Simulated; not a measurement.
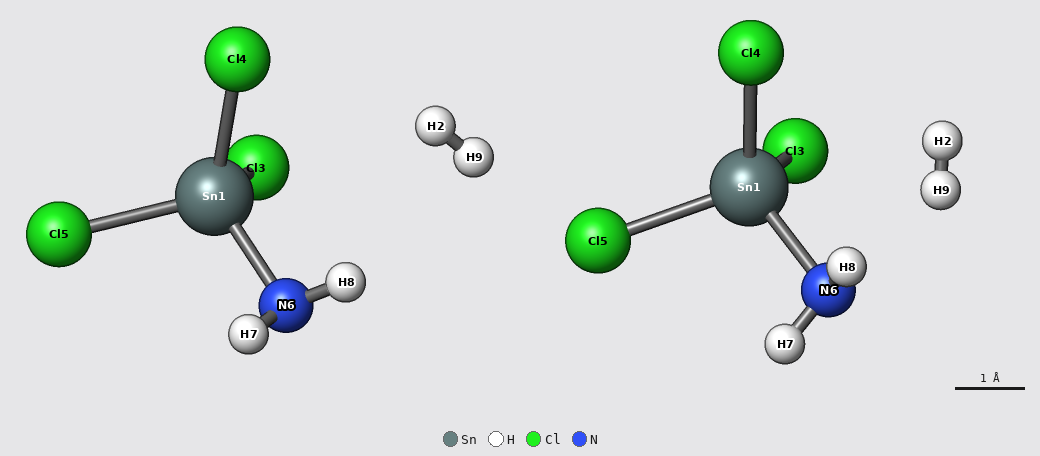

Two geometries of SnNH4Cl3, drawn at one scale. One is the start of a relaxation, the other its converged end. A ball-and-stick model, seen at a tilt.

The calculation used RKS PBE/def2-SVP. (no spin polarisation; force threshold 0.03 eV/Å; at most 50 steps)

### Which one is relaxed?

The left one is the relaxed one. The run was meant to prepare an end point of a later path (reaction) calculation, from a guessed geometry; whether the relaxed structure still is that end point isn't judged here. H9 moves most after the best rigid fit: 0.98 Å. Largest moves by element: H 0.98 Å, N 0.46 Å, Cl 0.40 Å, Sn 0.28 Å. Some distances before and after: H2–H9 0.721 → 0.770 Å, Sn1–N6 2.089 → 2.049 Å, Sn1–Cl4 2.360 → 2.371 Å, Sn1–Cl5 2.364 → 2.353 Å. Among the angles between lasting bonds that change: Sn1–N6–H8 105.9° → 108.8°, Cl3–Sn1–Cl5 106.4° → 109.2°, Cl3–Sn1–N6 112.3° → 109.8°. Among other motions, groups turn about Sn1–N6 by about 40°. After 27 accepted moves (31 points after the start) the energy has fallen by 0.139 eV. Largest force component: 1.6 eV/Å at the start, 0.019 eV/Å at the end. The line search rejected the trial steps at points 7, 12, 13, 27 of the run, counted from 0. The forces were under the threshold at step 6 (counted from 0), but the run went on from there.

Limits of the set-up: the start holds two separate molecules, 2.3 Å apart at their closest, whose relative position is a soft coordinate and is computed without a dispersion correction.

Time and hardware: the PBE/def2-SVP relaxation behind this (9 atoms in its input) took 96 s (wall time) on 2 threads of Arm Neoverse V1, with a peak memory of 0.17 GiB. Command: `dft run input.yaml --threads 2 --pin off --max-ram 3072MiB --backend cpu --events-out ev --progress --plain --runs-dir out`. The host was shared with other jobs. The program was a development build.
